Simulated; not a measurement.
# Mg2B: a trial structure relaxed, part 3 of 4

Where does Mg2B go from the start given, cubic Laves (C15) type (Fd-3m, No. 227)?

DFT PBE, scalar-relativistic, plane waves, PAW. The steps go on from the part before.

## (7) Random kick, then relaxation (candidate A)

Atoms are moved at random (σ = 0.15 Å a coordinate) and the cell is strained at random by about 1.5 %.

input.yaml

```yaml
crystal:
  lattice:
    - [0.0145287655, 3.9164501534, 3.8679657447]
    - [3.8818223905, 0.0717364107, 3.8107580995]
    - [3.9092614189, 3.8866815366, 0.0442973823]
  atoms:
    - { symbol: Mg, position: [0.1179679669, 0.1098377575, 0.1225783256] }
    - { symbol: Mg, position: [0.6410406111, 0.122604895, 0.1046297085] }
    - { symbol: Mg, position: [0.1262629152, 0.109590813, 0.6287532598] }
    - { symbol: Mg, position: [0.1707610254, 0.6297529295, 0.1374386126] }
    - { symbol: B, position: [0.4845021801, 0.4771721641, 0.5355203679] }
    - { symbol: B, position: [0.7094653013, 0.8010414408, 0.7210797257] }
basis:
  ecutwfc: 420
kpoints:
  mp_grid: { grid: [6, 6, 6] }
hamiltonian:
  xc: pbe
scf:
  occupations: { method: gaussian, width: 0.1 }
output:
  forces: true
  stress: true
  eigenvalues: true
relax:
  adjacent_minimum: "off"
  f_tol: 0.015
  max_steps: 120
  cell: { stress_tol: 0.15 }
```

The run is started by

```bash
$ dft run input.yaml --threads 1 --pin off --max-ram 2560MiB --backend cpu --events-out ev --progress --plain --runs-dir out
```

The log of the run:

```text
Warning: RAYON_NUM_THREADS=1 ignored (pool sized by the plan → 1); use --threads N
Engine: dft, x86_64-unknown-linux-gnu
Pseudopotentials: kind: paw
Pseudopotential: Mg, paw, valence charge 10, recommended cutoff 420 eV (normal), Mg.paw
Pseudopotential: B, paw, valence charge 3, recommended cutoff 420 eV (normal), B.paw
Functional definition: PBE
  parameter kappa = 0.804
  parameter beta = 0.06672455060314922
  exchange = pbe_x(kappa = kappa, mu = beta*pi^2/3)
  correlation = pbe_c(beta = beta)
Crystal: 6 atoms, lattice volume = 114.729 Å³
Basis set: ecut = 420 eV, 2219 PW (Γ), exchange–correlation on 80×80×80 points (8 copies of the dense FFT grid, shifted against one another)
Bands: 29, of which v1, the nominal top of the filled ones, is band 23 counted from 1 (22 counted from 0)
Symmetry: 1 space group operations
Space group: P1 (ITA 1), of the structure as read, at distance tolerance 4.9e-5 Å
k-points: 112 of 216 (time reversal used)
Non-local potential: Mg, projectors of the file, l = 0: 3, l = 1: 2, l = 2: 1
Non-local potential: B, projectors of the file, l = 0: 2, l = 1: 2, l = 2: 1
PAW form: soft (Blöchl's): semilocal exchange-correlation on the pseudo side does not see the compensation charge
PAW one-centre angular grid: Mg, 110 points (default); XC on 64 Gauss nodes
PAW one-centre angular grid: B, 110 points (default); XC on 64 Gauss nodes
Initial density: superposition of atomic densities (neutral atoms: chi_scale 0, normalization atom), corrected by the library's trained network
Initial wavefunctions: pseudopotential atomic-orbital guess
Functional: x = pbe(κ = 0.804, μ = 0.2195149727645171), c = pbe(β = 0.06672455060314922)
SCF iter   1: F=—  HF=-7998.647650 eV  |F-HF|=—  |Δ(HF+E_count)|=         —  Δρ=1.88e-3  dr2=5.44e-3  ethr=1.77e-3  ⟨swp⟩=6.0  Hψ=14463  notcnv=0
preconditioner: auto → Kerker (q_TF=auto, 2.343 Å⁻¹)  [metal: Δε(μ)=0.010 eV  Ē_g=5.365 eV  σ=0.100 eV  W_gap=0.06  n_scr=24 (ndim 8)  ℏωp=13.0 eV  f_vac=0.000  D(μ)=4.87/eV (n_scr^D=50)]
SCF iter   2: F=—  HF=-7998.646574 eV  |F-HF|=—  |Δ(HF+E_count)|=   1.08e-3  Δρ=1.18e-3  dr2=2.38e-3  ethr=1.18e-5  ⟨swp⟩=1.6  Hψ=4438  notcnv=0
SCF iter   3: F=—  HF=-7998.646139 eV  |F-HF|=—  |Δ(HF+E_count)|=   4.35e-4  Δρ=2.36e-4  dr2=1.11e-4  ethr=5.17e-6  ⟨swp⟩=2.0  Hψ=3919  notcnv=0
SCF iter   4: F=—  HF=-7998.646121 eV  |F-HF|=—  |Δ(HF+E_count)|=   1.77e-5  Δρ=1.04e-4  dr2=1.97e-5  ethr=2.40e-7  ⟨swp⟩=2.0  Hψ=3597  notcnv=0
SCF iter   5: F=—  HF=-7998.646121 eV  |F-HF|=—  |Δ(HF+E_count)|=   1.41e-7  Δρ=3.24e-5  dr2=3.18e-6  ethr=4.28e-8  ⟨swp⟩=2.0  Hψ=3859  notcnv=0
SCF iter   6: F=—  HF=-7998.646121 eV  |F-HF|=—  |Δ(HF+E_count)|=   4.05e-7  Δρ=1.19e-5  dr2=3.77e-7  ethr=6.91e-9  ⟨swp⟩=2.0  Hψ=3691  notcnv=0
SCF iter   7: F=-7998.646120 eV  HF=-7998.646121 eV  |F-HF|=8.49e-9  |Δ(HF+E_count)|=   3.68e-8  Δρ=3.58e-6  dr2=2.30e-8  ethr=2.17e-10  ⟨swp⟩=7.4  Hψ=11571  notcnv=0
SCF 1 converged in 7 iterations: F = -7998.646120 eV  dr2 = 2.30e-8
relax step   1: F+E_penalty+E_count = -7998.64612049 eV  Δ(F+E_penalty+E_count) = +0.000e0 eV  max|allowed force component| = 1.709e0 eV/Å  Δτ_max = 0.0000 Å  P = +0.005 GPa  Ω = 114.729 Å³  (7 SCF iters, dr2 threshold 1.00e-7 eV, accepted)
Crystal: 6 atoms, lattice volume = 110.668 Å³
Basis set: ecut = 420 eV, 2147 PW (Γ), exchange–correlation on 80×80×80 points (8 copies of the dense FFT grid, shifted against one another)
Initial density: handed on by an earlier stage of this run
Initial wavefunctions: those handed on with the density
iter 1 solved again at ethr=1.73e-4 eV; its pass at ethr=3.10e-3 eV (dr2=7.97e-2 eV) is discarded
SCF iter   1: F=—  HF=-7999.188259 eV  |F-HF|=—  |Δ(HF+E_count)|=         —  Δρ=5.80e-3  dr2=7.99e-2  ethr=1.73e-4  ⟨swp⟩=1.0  Hψ=17277  notcnv=0
preconditioner: auto → Kerker (q_TF=auto, 2.357 Å⁻¹)  [metal: Δε(μ)=0.005 eV  Ē_g=5.512 eV  σ=0.100 eV  W_gap=0.03  n_scr=22 (ndim 8)  ℏωp=13.2 eV  f_vac=0.000  D(μ)=3.68/eV (n_scr^D=26)]
SCF iter   2: F=—  HF=-7999.175722 eV  |F-HF|=—  |Δ(HF+E_count)|=   1.25e-2  Δρ=3.56e-3  dr2=3.12e-2  ethr=1.73e-4  ⟨swp⟩=1.0  Hψ=3248  notcnv=0
SCF iter   3: F=—  HF=-7999.168834 eV  |F-HF|=—  |Δ(HF+E_count)|=   6.89e-3  Δρ=6.02e-4  dr2=1.03e-3  ethr=6.79e-5  ⟨swp⟩=2.0  Hψ=3905  notcnv=0
SCF iter   4: F=—  HF=-7999.168673 eV  |F-HF|=—  |Δ(HF+E_count)|=   1.60e-4  Δρ=2.58e-4  dr2=1.38e-4  ethr=2.25e-6  ⟨swp⟩=2.0  Hψ=3970  notcnv=0
SCF iter   5: F=—  HF=-7999.168654 eV  |F-HF|=—  |Δ(HF+E_count)|=   1.94e-5  Δρ=6.83e-5  dr2=1.17e-5  ethr=3.00e-7  ⟨swp⟩=2.0  Hψ=3764  notcnv=0
SCF iter   6: F=-7999.168652 eV  HF=-7999.168652 eV  |F-HF|=1.24e-7  |Δ(HF+E_count)|=   1.79e-6  Δρ=1.55e-5  dr2=4.50e-7  ethr=1.30e-9  ⟨swp⟩=5.0  Hψ=14862  notcnv=0
SCF 2 converged in 6 iterations: F = -7999.168652 eV  dr2 = 4.50e-7
relax step   2: F+E_penalty+E_count = -7999.16865216 eV  Δ(F+E_penalty+E_count) = -5.225e-1 eV  max|allowed force component| = 1.105e0 eV/Å  Δτ_max = 0.1976 Å  P = +0.520 GPa  Ω = 110.668 Å³  energy of the carried Pulay correction = +7.085e-4 eV  (6 SCF iters, dr2 threshold 6.00e-7 eV, accepted)
Crystal: 6 atoms, lattice volume = 107.781 Å³
Basis set: ecut = 420 eV, 2087 PW (Γ), exchange–correlation on 80×80×80 points (8 copies of the dense FFT grid, shifted against one another)
iter 1 solved again at ethr=1.39e-4 eV; its pass at ethr=3.10e-3 eV (dr2=6.39e-2 eV) is discarded
SCF iter   1: F=—  HF=-7999.924266 eV  |F-HF|=—  |Δ(HF+E_count)|=         —  Δρ=6.39e-3  dr2=6.31e-2  ethr=1.39e-4  ⟨swp⟩=1.0  Hψ=18352  notcnv=0
preconditioner: auto → Kerker (q_TF=auto, 2.367 Å⁻¹)  [metal: Δε(μ)=0.016 eV  Ē_g=5.678 eV  σ=0.100 eV  W_gap=0.09  n_scr=22 (ndim 8)  ℏωp=13.4 eV  f_vac=0.000  D(μ)=2.80/eV (n_scr^D=14)]
SCF iter   2: F=—  HF=-7999.921244 eV  |F-HF|=—  |Δ(HF+E_count)|=   3.02e-3  Δρ=3.67e-3  dr2=2.00e-2  ethr=1.37e-4  ⟨swp⟩=1.4  Hψ=3312  notcnv=0
SCF iter   3: F=—  HF=-7999.921722 eV  |F-HF|=—  |Δ(HF+E_count)|=   4.78e-4  Δρ=8.33e-4  dr2=1.42e-3  ethr=4.35e-5  ⟨swp⟩=2.0  Hψ=3804  notcnv=0
SCF iter   4: F=—  HF=-7999.921642 eV  |F-HF|=—  |Δ(HF+E_count)|=   7.99e-5  Δρ=2.03e-4  dr2=7.98e-5  ethr=3.08e-6  ⟨swp⟩=2.0  Hψ=3926  notcnv=0
SCF iter   5: F=—  HF=-7999.921631 eV  |F-HF|=—  |Δ(HF+E_count)|=   1.12e-5  Δρ=6.80e-5  dr2=1.05e-5  ethr=1.73e-7  ⟨swp⟩=2.0  Hψ=3928  notcnv=0
SCF iter   6: F=—  HF=-7999.921629 eV  |F-HF|=—  |Δ(HF+E_count)|=   2.00e-6  Δρ=2.18e-5  dr2=7.59e-7  ethr=2.29e-8  ⟨swp⟩=2.3  Hψ=4412  notcnv=0
SCF iter   7: F=-7999.921629 eV  HF=-7999.921629 eV  |F-HF|=2.51e-8  |Δ(HF+E_count)|=   5.88e-8  Δρ=5.19e-6  dr2=5.47e-8  ethr=1.30e-9  ⟨swp⟩=5.1  Hψ=12060  notcnv=0
SCF 3 converged in 7 iterations: F = -7999.921629 eV  dr2 = 5.47e-8
relax step   3: F+E_penalty+E_count = -7999.92162870 eV  Δ(F+E_penalty+E_count) = -7.530e-1 eV  max|allowed force component| = 1.763e0 eV/Å  Δτ_max = 0.1962 Å  P = +0.474 GPa  Ω = 107.781 Å³  energy of the carried Pulay correction = +1.228e-3 eV  (7 SCF iters, dr2 threshold 6.00e-7 eV, accepted)
[... from here on, the SCF cycles and remarks between the steps are left out ...]
relax step   4: F+E_penalty+E_count = -8001.12817001 eV  Δ(F+E_penalty+E_count) = -1.207e0 eV  max|allowed force component| = 2.007e0 eV/Å  Δτ_max = 0.1949 Å  P = +0.327 GPa  Ω = 103.973 Å³  energy of the carried Pulay correction = +1.934e-3 eV  (7 SCF iters, dr2 threshold 6.00e-7 eV, accepted)
relax step   5: F+E_penalty+E_count = -8002.46447372 eV  Δ(F+E_penalty+E_count) = -1.336e0 eV  max|allowed force component| = 1.880e0 eV/Å  Δτ_max = 0.1959 Å  P = +1.778 GPa  Ω = 100.346 Å³  energy of the carried Pulay correction = +2.630e-3 eV  (7 SCF iters, dr2 threshold 6.00e-7 eV, accepted)
relax step   6: F+E_penalty+E_count = -8002.82126076 eV  Δ(F+E_penalty+E_count) = -3.568e-1 eV  max|allowed force component| = 3.510e0 eV/Å  Δτ_max = 0.1920 Å  P = +6.448 GPa  Ω = 99.890 Å³  energy of the carried Pulay correction = +2.719e-3 eV  (8 SCF iters, dr2 threshold 6.00e-7 eV, accepted)
relax step   7: F+E_penalty+E_count = -8003.68297554 eV  Δ(F+E_penalty+E_count) = -8.617e-1 eV  max|allowed force component| = 1.535e0 eV/Å  Δτ_max = 0.2000 Å  P = +2.567 GPa  Ω = 99.835 Å³  energy of the carried Pulay correction = +2.730e-3 eV  (7 SCF iters, dr2 threshold 6.00e-7 eV, accepted)
relax step   8: F+E_penalty+E_count = -8004.03279538 eV  Δ(F+E_penalty+E_count) = -3.498e-1 eV  max|allowed force component| = 8.734e-1 eV/Å  Δτ_max = 0.1963 Å  P = +0.317 GPa  Ω = 100.075 Å³  energy of the carried Pulay correction = +2.683e-3 eV  (7 SCF iters, dr2 threshold 6.00e-7 eV, accepted)
relax step   9: F+E_penalty+E_count = -8004.34682882 eV  Δ(F+E_penalty+E_count) = -3.140e-1 eV  max|allowed force component| = 4.822e-1 eV/Å  Δτ_max = 0.2000 Å  P = +0.261 GPa  Ω = 99.913 Å³  energy of the carried Pulay correction = +2.715e-3 eV  (7 SCF iters, dr2 threshold 6.00e-7 eV, accepted)
relax step  10: F+E_penalty+E_count = -8004.69657766 eV  Δ(F+E_penalty+E_count) = -3.497e-1 eV  max|allowed force component| = 3.778e-1 eV/Å  Δτ_max = 0.1938 Å  P = -0.113 GPa  Ω = 99.531 Å³  energy of the carried Pulay correction = +2.790e-3 eV  (7 SCF iters, dr2 threshold 6.00e-7 eV, accepted)
relax step  11: F+E_penalty+E_count = -8005.02293291 eV  Δ(F+E_penalty+E_count) = -3.264e-1 eV  max|allowed force component| = 4.512e-1 eV/Å  Δτ_max = 0.1949 Å  P = -0.335 GPa  Ω = 97.976 Å³  energy of the carried Pulay correction = +3.098e-3 eV  (7 SCF iters, dr2 threshold 6.00e-7 eV, accepted)
relax step  12: F+E_penalty+E_count = -8005.30374168 eV  Δ(F+E_penalty+E_count) = -2.808e-1 eV  max|allowed force component| = 3.180e-1 eV/Å  Δτ_max = 0.2000 Å  P = -0.360 GPa  Ω = 95.148 Å³  energy of the carried Pulay correction = +3.670e-3 eV  (6 SCF iters, dr2 threshold 6.00e-7 eV, accepted)
relax step  13: F+E_penalty+E_count = -8005.41060403 eV  Δ(F+E_penalty+E_count) = -1.069e-1 eV  max|allowed force component| = 4.799e-2 eV/Å  Δτ_max = 0.1748 Å  P = +0.419 GPa  Ω = 92.402 Å³  energy of the carried Pulay correction = +4.240e-3 eV  (6 SCF iters, dr2 threshold 6.00e-7 eV, accepted)
relax step  14: F+E_penalty+E_count = -8005.43285962 eV  Δ(F+E_penalty+E_count) = -2.226e-2 eV  max|allowed force component| = 2.586e-2 eV/Å  Δτ_max = 0.0566 Å  P = +0.082 GPa  Ω = 92.396 Å³  energy of the carried Pulay correction = +4.241e-3 eV  (5 SCF iters, dr2 threshold 6.00e-7 eV, accepted)
relax step  15: F+E_penalty+E_count = -8005.43379617 eV  Δ(F+E_penalty+E_count) = -9.366e-4 eV  max|allowed force component| = 1.858e-2 eV/Å  Δτ_max = 0.0095 Å  P = -0.046 GPa  Ω = 92.476 Å³  energy of the carried Pulay correction = +4.224e-3 eV  (4 SCF iters, dr2 threshold 3.41e-7 eV, accepted)
relax step  16: F+E_penalty+E_count = -8005.43389453 eV  Δ(F+E_penalty+E_count) = -9.836e-5 eV  max|allowed force component| = 1.193e-3 eV/Å  Δτ_max = 0.0032 Å  P = -0.001 GPa  Ω = 92.448 Å³  energy of the carried Pulay correction = +4.230e-3 eV  (4 SCF iters, dr2 threshold 2.16e-8 eV, accepted)
Basis set: ecut = 420 eV, 1825 PW (Γ), exchange–correlation on 72×72×72 points (8 copies of the dense FFT grid, shifted against one another)
Initial wavefunctions: pseudopotential atomic-orbital guess (no wavefunctions were taken with the density)
iter 1 solved again at ethr=1.75e-8 eV; its pass at ethr=3.10e-3 eV (dr2=8.04e-6 eV) is discarded
SCF iter   1: F=—  HF=-8005.433626 eV  |F-HF|=—  |Δ(HF+E_count)|=         —  Δρ=1.64e-4  dr2=2.26e-6  ethr=1.75e-8  ⟨swp⟩=3.1  Hψ=23075  notcnv=0
preconditioner: auto → Kerker (q_TF=auto, 2.429 Å⁻¹)  [metal: Δε(μ)=0.002 eV  Ē_g=6.892 eV  σ=0.100 eV  W_gap=0.01  n_scr=18 (ndim 8)  ℏωp=14.5 eV  f_vac=0.000  D(μ)=2.01/eV (n_scr^D=12)]
SCF iter   2: F=—  HF=-8005.433635 eV  |F-HF|=—  |Δ(HF+E_count)|=   8.95e-6  Δρ=8.72e-5  dr2=6.69e-7  ethr=4.92e-9  ⟨swp⟩=3.0  Hψ=5919  notcnv=0
SCF iter   3: F=—  HF=-8005.433645 eV  |F-HF|=—  |Δ(HF+E_count)|=   9.63e-6  Δρ=7.45e-6  dr2=9.61e-9  ethr=1.45e-9  ⟨swp⟩=2.0  Hψ=4047  notcnv=0
SCF iter   4: F=—  HF=-8005.433645 eV  |F-HF|=—  |Δ(HF+E_count)|=   4.62e-8  Δρ=1.10e-6  dr2=6.44e-10  ethr=2.09e-11  ⟨swp⟩=2.0  Hψ=5852  notcnv=0
SCF iter   5: F=-8005.433645 eV  HF=-8005.433645 eV  |F-HF|=1.09e-11  |Δ(HF+E_count)|=  9.48e-10  Δρ=1.59e-7  dr2=3.40e-11  ethr=1.17e-12  ⟨swp⟩=4.0  Hψ=9706  notcnv=0
SCF 17 converged in 5 iterations: F = -8005.433645 eV  dr2 = 3.40e-11
relax step  17: F+E_penalty+E_count = -8005.43364471 eV  Δ(F+E_penalty+E_count) = +2.498e-4 eV  max|allowed force component| = 1.227e-3 eV/Å  Δτ_max = 0.0000 Å  P = +0.014 GPa  Ω = 92.448 Å³  stress off target by 7.41e-2 GPa  SCF on the basis re-selected at this cell (its energy is not comparable with the rows above)  (5 SCF iters)
basis re-selected at this cell: Δ(F+E_penalty+E_count) = +2.498e-4 eV, ΔP = +0.016 GPa vs the last step (what re-selecting the basis moved, of the pressure what is left beyond the Pulay correction that the steps carried, after the strain that the cell walked since its last selection, with what the two solves' SCF thresholds leave and, on support functions, any second-order correction that the steps lacked; it is no measure of the basis error at this ecutwfc). The dense FFT grid was sized anew with the basis: this SCF ran on 36×36×36 points, the steps before it on 40×40×40, so part of this shift can come from that change (see relax.cell in the input reference). This SCF's stress stands 7.41e-2 GPa from its target on what of the cell is left free (relax.cell.stress_tol is 1.50e-1 GPa) and its largest allowed force component is 1.23e-3 eV/Å (relax.f_tol is 1.50e-2 eV/Å): within both
SCF converged after 5 iterations
Free energy (F): -8005.433645 eV
Harris-Foulkes:  -8005.433645 eV  (|F-HF|=1.09e-11)
Internal energy: -8005.423610 eV  (E = F + TS)
E sigma→0 (E₀):  -8005.428628 eV
Entropy (-TS):   -0.010034 eV (-1.672 meV/atom)
Fermi energy:    7.311726 eV
--- Per-component energies (eV) ---
  E_band       = -1345.499906
  E_kinetic    = 393.062590
  E_local      = -6282.055105  (includes V_loc(G=0)·N_el)
  E_nonlocal   = 405.811343
  E_hartree    = 2238.027302
  E_xc         = -178.354566
  E_vxc        = -223.547653  (∫ρ·V_xc dr)
  E_paw        = -1325.443344  (= ΣΔE_a)
  E_vpaw       = -114.825852  (= ΣTr[D̂ρ^β])
  E_aug_tail   = -0.000019  (compensation charges beyond the density's cutoff)
  E_ewald      = -3256.471811
  E_smearing   = -0.010034  (= −TS)
  E_closure    = 0.000000  (closes the sum)
  Σ components = -8005.433645   (vs F -8005.433645, Δ=0.00e0)
--- Forces (eV/Å), atoms counted from 1 ---
  atom   1  Mg     0.00036432     0.00114693    -0.00076400
  atom   2  Mg    -0.00008904    -0.00011066     0.00093351
  atom   3  Mg    -0.00081437    -0.00122697     0.00017495
  atom   4  Mg     0.00054439     0.00014402    -0.00043571
  atom   5  B      0.00016686    -0.00069532     0.00027059
  atom   6  B     -0.00017215     0.00074209    -0.00017932
  max |Σ_I F_I| component: 9.09e-8 eV/Å
--- Stress (GPa, compression-positive) ---
        0.024742       0.003612      -0.044960
        0.003612      -0.013076      -0.008399
       -0.044960      -0.008399       0.031484
  P = ⅓ Tr σ = 0.0144 GPa (0.144 kbar)
--- Band table (eV; the first three rows and the last of 112) ---
  k-point 0: bands = ["-68.4576", "-68.4518", "-68.4476", "-68.4435", "-35.2663", "-35.2407", "-35.2396", "-35.2334", "-35.2205", "-35.2118", "-35.1840", "-35.1827", "-35.1760", "-35.1736", "-35.1690", "-35.1573", "-2.7339", "2.8802", "4.0408", "4.5889", "4.6046", "6.3900", "6.8641", "6.8785", "7.7829", "9.0729", "9.4098", "9.4255", "10.1481"]
  k-point 1: bands = ["-68.4573", "-68.4521", "-68.4478", "-68.4435", "-35.2639", "-35.2466", "-35.2377", "-35.2308", "-35.2210", "-35.2118", "-35.1833", "-35.1822", "-35.1766", "-35.1736", "-35.1692", "-35.1584", "-2.5867", "2.4716", "3.8113", "4.1249", "4.6648", "6.4870", "6.6700", "7.4386", "7.9547", "9.0111", "9.8654", "10.0789", "11.2666"]
  k-point 2: bands = ["-68.4565", "-68.4526", "-68.4482", "-68.4434", "-35.2575", "-35.2514", "-35.2409", "-35.2273", "-35.2220", "-35.2119", "-35.1821", "-35.1812", "-35.1777", "-35.1735", "-35.1684", "-35.1613", "-2.2264", "1.5878", "3.4727", "3.5924", "4.8164", "6.0062", "7.2325", "7.9639", "8.7100", "9.0933", "10.0929", "11.5246", "11.8488"]
  k-point 111: bands = ["-68.4548", "-68.4543", "-68.4460", "-68.4455", "-35.2589", "-35.2586", "-35.2348", "-35.2334", "-35.2005", "-35.2001", "-35.1906", "-35.1906", "-35.1847", "-35.1758", "-35.1668", "-35.1604", "-1.8028", "0.7052", "3.7624", "3.8696", "4.0297", "5.5448", "6.9100", "7.8508", "9.0233", "10.8986", "11.4116", "11.4534", "12.2720"]
--- Relaxed structure (16 steps of the walk, 16 accepted, 1 SCFs on fresh bases) ---
  F+E_penalty+E_count = -8005.43364471 eV   max|allowed force component| = 1.227e-3 eV/Å   (the final SCF, on the basis selected at the relaxed cell)
  cell:  # Å, volume = 92.4485 Å³
    - [-0.2436986795754557, 2.96986803458602, 3.957236719032887]
    - [3.7077200996730606, -0.0070600970366016605, 3.7024388084907716]
    - [3.949540900367466, 2.9709046115373567, -0.2397221687858702]
  atoms:
    - { symbol: Mg, position: [0.005119691295479567, 0.4059275882025328, -0.15028612560474003] }
    - { symbol: Mg, position: [0.6832691983922319, -0.1310628201625305, 0.24540342969786172] }
    - { symbol: Mg, position: [0.07821774135442877, 0.010825519164732261, 0.5669536191574689] }
    - { symbol: Mg, position: [0.400063173707103, 0.5476456766677014, 0.17126281654567754] }
    - { symbol: B, position: [0.5416826652940592, 0.3694212994259847, 0.7083096903581174] }
    - { symbol: B, position: [0.5416475299566986, 1.0472427366015786, 0.7083565699456141] }
```

Wall time 4.2 min (1 thread of Intel Xeon 6975P-C (Granite Rapids), shared host); peak memory 0.62 GiB.

Relaxation path:

| step | E - E(step 1) (eV/cell) | largest force component (eV/Å) | pressure (GPa) | volume (Å³) |
| --- | --- | --- | --- | --- |
| 1 | 0.0000 | 1.7091 | 0.00 | 114.73 |
| 2 | -0.5225 | 1.1048 | 0.52 | 110.67 |
| 3 | -1.2755 | 1.7625 | 0.47 | 107.78 |
| 4 | -2.4820 | 2.0073 | 0.33 | 103.97 |
| 5 | -3.8184 | 1.8802 | 1.78 | 100.35 |
| 6 | -4.1751 | 3.5098 | 6.45 | 99.89 |
| 7 | -5.0369 | 1.5347 | 2.57 | 99.84 |
| 8 | -5.3867 | 0.8734 | 0.32 | 100.07 |
| 9 | -5.7007 | 0.4822 | 0.26 | 99.91 |
| 10 | -6.0505 | 0.3778 | -0.11 | 99.53 |
| 11 | -6.3768 | 0.4512 | -0.33 | 97.98 |
| 12 | -6.6576 | 0.3180 | -0.36 | 95.15 |
| 13 | -6.7645 | 0.0480 | 0.42 | 92.40 |
| 14 | -6.7867 | 0.0259 | 0.08 | 92.40 |
| 15 | -6.7877 | 0.0186 | -0.05 | 92.48 |
| 16 | -6.7878 | 0.0012 | 0.00 | 92.45 |
| 17 | -6.7875 | 0.0012 | 0.01 | 92.45 |

Step 1 is the start. Step 17 repeats the geometry before it on a plane-wave basis chosen anew for that cell, so its energy need not be comparable with the rows above.

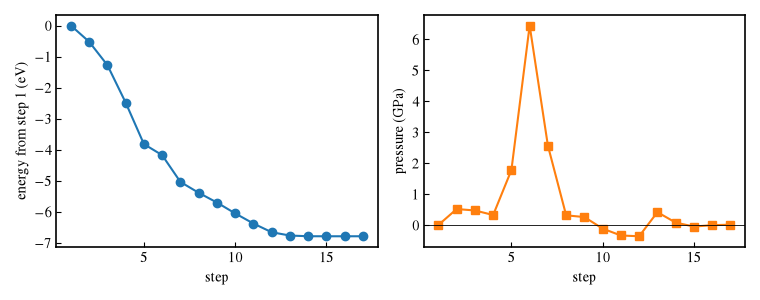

Energy and pressure along the relaxation.

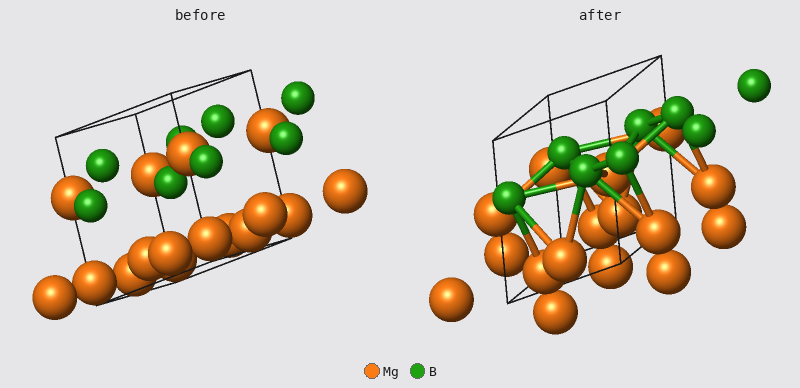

The structure before (left) and after (right) the relaxation, drawn at the same scale.

|  | before | after | change |
| --- | --- | --- | --- |
| a (Å) | 5.505 | 4.954 | -10.0 % |
| b (Å) | 5.440 | 5.240 | -3.7 % |
| c (Å) | 5.513 | 4.948 | -10.2 % |
| α (°) | 58.61 | 58.01 | -1.0 % |
| β (°) | 59.39 | 73.62 | +24.0 % |
| γ (°) | 59.77 | 58.07 | -2.8 % |
| volume (Å³/atom) | 19.12 | 15.41 | -19.4 % |
| shortest distance (Å) | 2.439 | 1.688 | -30.8 % |
| space group (0.01 Å) | P1 | C2/m | changed |

Change from the reference: -1108.6 meV/atom, -18.1 % in volume, space group I4/m at a tolerance of 0.1 Å. It fell into a lower structure: the start was a saddle or a shallow minimum. That structure is relaxed properly next.

(Continued in part 4 of 4.)
